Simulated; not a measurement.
# CH₆ClGaSi: geometry optimisation

The task: find the minimum of CH₆ClGaSi nearest to the start.

The runs use an electronic-structure code; RKS PBE0-D4/def2-SVP.

## 1. Starting geometry

SMILES `ClC[SiH2][GaH2]`, 10 atoms, charge 0, spin multiplicity 1.

Atoms are counted from 1 here; the program's logs count them from 0.

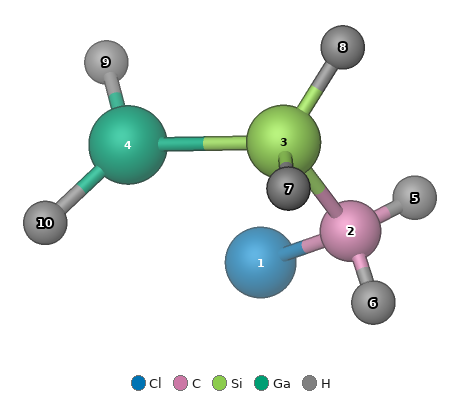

As it starts; chlorine blue, carbon pink, silicon green, gallium teal, hydrogen grey; atoms are numbered from 1 in the order of the file.

Coordinates:

```mol
CH6ClGaSi
  3D, bonds by distance, orders not assigned

 10  9  0  0  0  0  0  0  0  0999 V2000
    0.8430    0.9557    1.5047 Cl  0  0
    0.8745   -0.7671    0.8499 C   0  0
   -0.2936   -0.8071   -0.7028 Si  0  0
   -0.8718    1.5492   -0.5425 Ga  0  0
    0.5442   -1.4117    1.6866 H   0  0
    1.9365   -0.9832    0.6264 H   0  0
    0.5216   -1.2920   -1.8769 H   0  0
   -1.3566   -1.8484   -0.4493 H   0  0
   -2.1670    1.9860    0.2550 H   0  0
   -0.0309    2.6185   -1.3512 H   0  0
  1  2  8  0
  2  3  8  0
  2  5  8  0
  2  6  8  0
  3  4  8  0
  3  7  8  0
  3  8  8  0
  4  9  8  0
  4 10  8  0
M  END
```

## 2. Relaxation

input.yaml reads:

```yaml
crystal:
  periodic: [false, false, false]
  atoms:
    - { symbol: Cl, position_ang: [0.843016, 0.955686, 1.504667] }
    - { symbol: C, position_ang: [0.874459, -0.767096, 0.849897] }
    - { symbol: Si, position_ang: [-0.293622, -0.807112, -0.702761] }
    - { symbol: Ga, position_ang: [-0.871782, 1.549249, -0.542467] }
    - { symbol: H, position_ang: [0.544204, -1.41169, 1.686604] }
    - { symbol: H, position_ang: [1.936532, -0.983164, 0.626418] }
    - { symbol: H, position_ang: [0.521645, -1.292049, -1.876873] }
    - { symbol: H, position_ang: [-1.356583, -1.848366, -0.449266] }
    - { symbol: H, position_ang: [-2.166992, 1.986012, 0.255007] }
    - { symbol: H, position_ang: [-0.030877, 2.61853, -1.351225] }
basis:
  gaussian: { orbitals: def2-SVP }
hamiltonian:
  xc: pbe0
  dispersion: d4
output:
  forces: true
relax:
  f_tol: 0.003
  max_steps: 120
```

Command:

```console
dft run input.yaml --threads 1 --pin off --max-ram 2560MiB --backend cpu --events-out ev --progress --plain --runs-dir out
```

Output, cut to the lines that bear on the results:

```text
Warning: RAYON_NUM_THREADS=1 ignored (pool sized by the plan → 1); use --threads N
[...]
Functional definition: PBE0
[...]
1171 factors; integrals over basis functions are off by at most 4.0e-4 eV
[...]
mean field -73883.08305992 eV, -2715.1532226996 hartree, gradient 7.7e-6 eV, S^2 0.000000; 0 other end points of the search recorded, 0 dependent functions left out
[...]
reference -73883.08309174 eV, -2715.1532238692 hartree; 37, 37 occupied and 75, 75 virtual orbitals, 1171 factors
relax step   1: F+E_penalty+E_count = -73883.31299447 eV  Δ(F+E_penalty+E_count) = +0.000e0 eV  max|allowed force component| = 3.331e-1 eV/Å  Δτ_max = 0.0000 Å  (26 SCF iters, accepted)
[...]
relax step   6: F+E_penalty+E_count = -73883.32492130 eV  Δ(F+E_penalty+E_count) = +4.165e-6 eV  max|allowed force component| = 6.165e-3 eV/Å  Δτ_max = 0.0054 Å  (23 SCF iters, rejected (line search))
[...]
relax step   7: F+E_penalty+E_count = -73883.32494848 eV  Δ(F+E_penalty+E_count) = -2.302e-5 eV  max|allowed force component| = 1.279e-3 eV/Å  Δτ_max = 0.0026 Å  (21 SCF iters, accepted)
1171 factors; integrals over basis functions are off by at most 3.8e-4 eV
mean field -73883.09436599 eV, -2715.1536381901 hartree, gradient 8.9e-5 eV, S^2 0.000000; 1 other end points of the search recorded, 0 dependent functions left out
[...]
reference -73883.09439774 eV, -2715.1536393569 hartree; 37, 37 occupied and 75, 75 virtual orbitals, 1171 factors
Total energy: -73883.32498023 eV, -2715.1621131072 hartree
Atom 0 at     0.841480     0.935432     1.503030 Å, force     0.000080    -0.000739     0.000487 eV/Å
Atom 1 at     0.875294    -0.764847     0.850562 Å, force    -0.000093     0.000036    -0.000154 eV/Å
Atom 2 at    -0.288174    -0.800041    -0.691931 Å, force    -0.001076     0.000305    -0.001279 eV/Å
Atom 3 at    -0.873388     1.543748    -0.547618 Å, force    -0.000527     0.000410    -0.000662 eV/Å
Atom 4 at     0.549612    -1.412282     1.675671 Å, force     0.000613     0.000216     0.000397 eV/Å
Atom 5 at     1.927852    -0.980954     0.623686 Å, force     0.000305     0.000530     0.000317 eV/Å
Atom 6 at     0.515054    -1.278550    -1.862858 Å, force    -0.000158    -0.000292     0.000221 eV/Å
Atom 7 at    -1.350257    -1.827364    -0.443465 Å, force     0.000167    -0.000093     0.000297 eV/Å
Atom 8 at    -2.161272     1.978841     0.241844 Å, force     0.000328    -0.000192    -0.000164 eV/Å
Atom 9 at    -0.036202     2.606017    -1.348920 Å, force     0.000362    -0.000182     0.000539 eV/Å
Dipole moment:     0.172710    -0.355327     0.084316 e Å
```

Run time: 1.8 min. Hardware: 1 thread of Intel Xeon at 2.50GHz (Skylake/Cascade Lake), shared host; peak memory 0.28 GiB.

The steps of the relaxation:

```csv
step,energy from step 1 (eV),largest force component (eV/Å)
1,0.0000,0.3331
2,-0.0098,0.1644
3,-0.0114,0.0964
4,-0.0119,0.0441
5,-0.0119,0.0085
6,-0.0119,0.0062
7,-0.0120,0.0013
```

Distances of close pairs at the start and the end, largest changes first:

```csv
bond,before (Å),after (Å),change (Å)
Cl1–C2,1.843,1.821,-0.022
Si3–Ga4,2.432,2.420,-0.011
Si3–H8,1.509,1.498,-0.011
Si3–H7,1.509,1.498,-0.011
C2–Si3,1.943,1.932,-0.011
Ga4–H10,1.583,1.572,-0.011
Ga4–H9,1.582,1.572,-0.010
C2–H5,1.107,1.098,-0.008
```

## 3. Results

| quantity | value |
| --- | --- |
| energy gained | 0.0120 eV |
| root mean square move | 0.015 Å |
| dipole moment | 1.94 D |

**Reading.** Bond lengths: Cl1–C2 1.821 Å, C2–Si3 1.932 Å, C2–H5 1.098 Å, C2–H6 1.098 Å, Si3–Ga4 2.420 Å, Si3–H7 1.498 Å, Si3–H8 1.498 Å, Ga4–H9 1.572 Å, Ga4–H10 1.572 Å. Angles: Cl1–C2–Si3 107.0°, Cl1–C2–H5 106.0°, Cl1–C2–H6 106.0°, Si3–C2–H5 114.2°, Si3–C2–H6 114.1°, H5–C2–H6 108.9°, C2–Si3–Ga4 94.6°, C2–Si3–H7 107.9°, C2–Si3–H8 107.9°, Ga4–Si3–H7 119.0°, Ga4–Si3–H8 118.9°, H7–Si3–H8 106.9°, Si3–Ga4–H9 119.7°, Si3–Ga4–H10 119.7°, H9–Ga4–H10 120.3°. No frequencies were computed here.
